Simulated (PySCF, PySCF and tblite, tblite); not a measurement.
# C₅H₁₀O₃: conformers and averaged spectra, part 4 of 4

PySCF and tblite. Atoms count from 0. Earlier steps stand in the parts before.

## 20. Boltzmann average: properties at PBE0/pcSseg-1

What the job is given:

```
{"job": {"study": "conf", "smiles": "COC1OCCCO1", "search": {"seed": 7316, "n_embed": 90, "ff_keep": 18, "window": 4.0, "nmax": 5, "temps": [200, 250, 298.15, 350, 400], "t_ref": 298.15, "order": 0.002, "geom": true}, "level": {"nmr": {"xc": "PBE0", "basis": "pcSseg-1"}, "sp": {"xc": "PBE0", "basis": "def2-TZVP"}, "j": {"xc": "B3LYP", "basis": {"default": "pcSseg-1", "H": "pcJ-1"}, "nuclei": ["H", "F", "P", "Si", "B"], "top": 4}}, "kind": "conf"}, "charge": 0, "multiplicity": 1}
C      2.527660    -0.237403    -0.243571
O      1.356013     0.512881    -0.405438
C      0.574318     0.602606     0.741684
O      0.078026    -0.645342     1.110864
C     -0.837732    -1.184290     0.174992
C     -1.964320    -0.198327    -0.081009
C     -1.358502     1.142207    -0.458220
O     -0.410359     1.533391     0.517874
H      3.184423     0.202954     0.531116
H      2.314561    -1.282081     0.040922
H      3.062954    -0.225731    -1.201948
H      1.170296     0.953679     1.603347
H     -0.317973    -1.425332    -0.771298
H     -1.205077    -2.124937     0.609049
H     -2.562027    -0.082328     0.837888
H     -2.631168    -0.564828    -0.877610
H     -2.113788     1.940060    -0.487396
H     -0.876062     1.089137    -1.450762
```

What it wrote:

```text
conformer  sym    E(xTB)   E(DFT)   G(298.15 K)  weight  dipole/D
    1     C1      0.000    0.000    0.000   0.7685    1.645
    2     Cs      2.169    0.496    0.724   0.2263    2.437
    3     C1      3.132    3.810    3.385   0.0025    1.535
    4     C1      3.778    3.876    3.357   0.0027    1.684

mean shielding (ppm) by class
class atoms           200 K      250 K   298.15 K      350 K      400 K
  0 C  0            132.479    132.603    132.689    132.754    132.797
  1 O  1            269.472     269.34    269.185    268.956    268.666
  2 C  2             73.537     73.498     73.469     73.444     73.422
  3 O  3,7          253.317    252.907     252.63    252.431    252.316
  4 C  4,6          124.261    124.067     123.93    123.822    123.746
  5 C  5            157.102    157.118    157.135    157.158    157.185
  6 H  8,9,10        27.992     27.989     27.987     27.985     27.984
  7 H  11            26.356     26.355     26.353     26.352      26.35
  8 H  12,17         27.228      27.23     27.232     27.234     27.237
  9 H  13,16         27.759     27.756     27.753      27.75     27.746
 10 H  14             29.44     29.478     29.506     29.532     29.554
 11 H  15            30.275     30.247     30.223     30.199     30.174
```

Run time: 5.3 min. Hardware: 1 thread of Arm Neoverse V2, shared host. This counts the runs that the step sums up.

The search (ETKDG and KDG, MMFF94s, GFN2-xTB) embedded 90 structures, kept 6 distinct ones after the force field and 5 after xTB; 4 were carried on (window 4.0 kcal/mol at the search's own energies). Energies: PBE0/def2-TZVP with D3(BJ).

Conformer by conformer (298 K):

```
no.  group  mirror pair  ΔE xTB  ΔE DFT    ΔG  weight (%)  μ (D)  C0–O1–C2–O3 (°)     A, B, C (GHz)
  1     C1          yes    0.00    0.00  0.00        76.8   1.65              -65  3.64, 1.82, 1.51
  2     Cs           no    2.17    0.50  0.72        22.6   2.44               61  4.01, 1.67, 1.39
  3     C1          yes    3.13    3.81  3.38         0.3   1.53              -61  3.34, 1.87, 1.63
  4     C1          yes    3.78    3.88  3.36         0.3   1.68              -68  3.53, 1.86, 1.58
```

Energies in kcal/mol. ΔG holds xTB vibrations and rotation, symmetry numbers and mirror pairs.

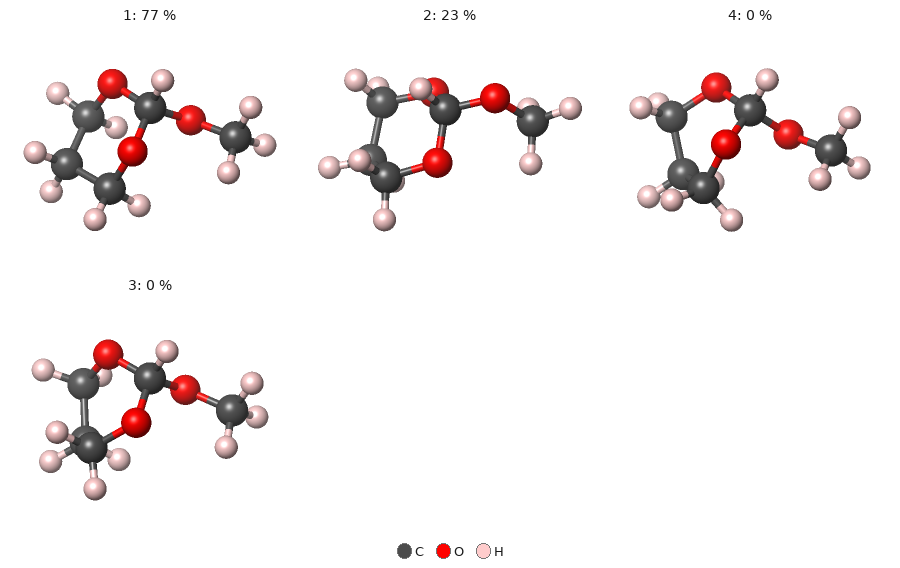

Conformers, most populated first.

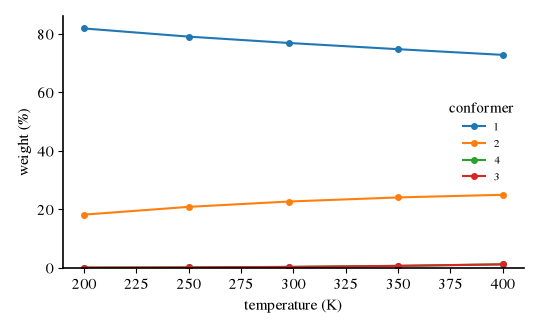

Weights against temperature.

How the weights hang on the way they are made:

```
                                  scheme    1   2   4    3  mean μ (D)
                         DFT free energy   77  23   0    0        1.82
            DFT energy, symmetry counted   82  18   0    0        1.78
                        DFT energy alone   70  30   0    0        1.88
            xTB energy, symmetry counted   98   1   0    0        1.66
                         xTB free energy   97   2   0    1        1.66
                   lowest conformer only  100   0   0    0        1.65
                           equal weights   25  25  25   25        1.82
conformers found from three starts alone    0   0   0  100        1.53
```

Shifts against references run at the same level (17O H2O 334.6, 1H TMS 31.27, 13C TMS 184.4 ppm of shielding), by class of atoms, at 298 K:

```
      atoms                                      environment  no. 1  no. 2  no. 4  average
         C2                 sp3 carbon bearing three oxygens  110.6  112.0  111.8    110.9
     C4, C6                              sp3 CH2 bonded to O   58.8   66.1   59.6     60.5
         C0                        methyl carbon bonded to O   52.8   48.1   53.4     51.7
         C5                                sp3 CH2 in a ring   27.4   26.9   25.3     27.3
        H11  hydrogen on an sp3 carbon bearing three oxygens   4.90   4.95   5.02     4.91
   H12, H17               hydrogen on an sp3 CH2 bonded to O   4.05   3.99   3.77     4.04
   H13, H16               hydrogen on an sp3 CH2 bonded to O   3.49   3.59   3.72     3.51
H8, H9, H10          hydrogen on a methyl carbon bonded to O   3.25   3.37   3.26     3.28
        H14                 hydrogen on an sp3 CH2 in a ring   2.08   0.70   1.18     1.76
        H15                 hydrogen on an sp3 CH2 in a ring   0.81   1.80   2.37     1.04
     O3, O7                                     ether oxygen   78.4   94.0   76.5     81.9
         O1                                     ether oxygen   64.4   68.1   87.9     65.4
```

Couplings (Hz, B3LYP/pcSseg-1+pcJ-1; one pair named for each class, the eight largest averages at most for each number of bonds), from conformers that hold 100 % of the weight:

```
   pair  bonds  no. 1  no. 2  no. 4  average
H14–H15      2  -14.2  -14.2  -14.4    -14.2
H12–H13      2  -12.3  -13.1  -11.4    -12.5
  H8–H9      2  -11.6  -11.3  -11.6    -11.5
H12–H14      3   14.0    1.4    1.5     11.1
H13–H14      3    5.8    2.8    6.0      5.1
H13–H15      3    1.5   13.2   13.6      4.2
H12–H15      3    3.0    5.5    7.5      3.6
H13–H16      4    1.7   -0.2    0.0      1.3
H11–H12      4   -1.1   -0.8   -0.8     -1.0
H12–H16      4   -0.8   -0.7   -0.7     -0.8
H12–H17      4    0.0    2.4    1.5      0.6
H11–H13      4   -0.8    0.2   -0.6     -0.5
```

Effective distances for nuclear Overhauser effects, ⟨r⁻⁶⟩^(−1/6) as a mean over all pairs of two classes, so longer than the nearest pair where a class holds remote atoms (Å): H14···H15 1.78; H12···H13 2.00; H13···H14 2.46; H12···H15 2.47; H13···H15 2.66; H8···H11 2.83; H12···H14 2.90; H11···H13 3.04.

## 21. What came out

The summary covers parts 1 to 4.

```
                           quantity                                                value
                         conformers  4; the first in weight is no. 1 (C1), 77 % at 298 K
            root-mean-square dipole                                               1.85 D
averaged 13C shifts (PBE0/pcSseg-1)                          110.9, 60.5, 51.7, 27.3 ppm
 averaged 1H shifts (PBE0/pcSseg-1)               4.91, 4.04, 3.51, 3.28, 1.76, 1.04 ppm
```

**Reading.** Conformer 1 leads with 77 % at 298 K, and its share goes from 82 % at 200 K to 73 % at 400 K. Among conformers over 5 %, H14 differs by 1.37 ppm, while the average moves by 0.11 ppm from 200 to 400 K. Among vicinal couplings, H12–H14 differs most between the conformers listed (14.0 for no. 1, 1.4 for no. 2, 1.5 for no. 4; average 11.1 Hz).
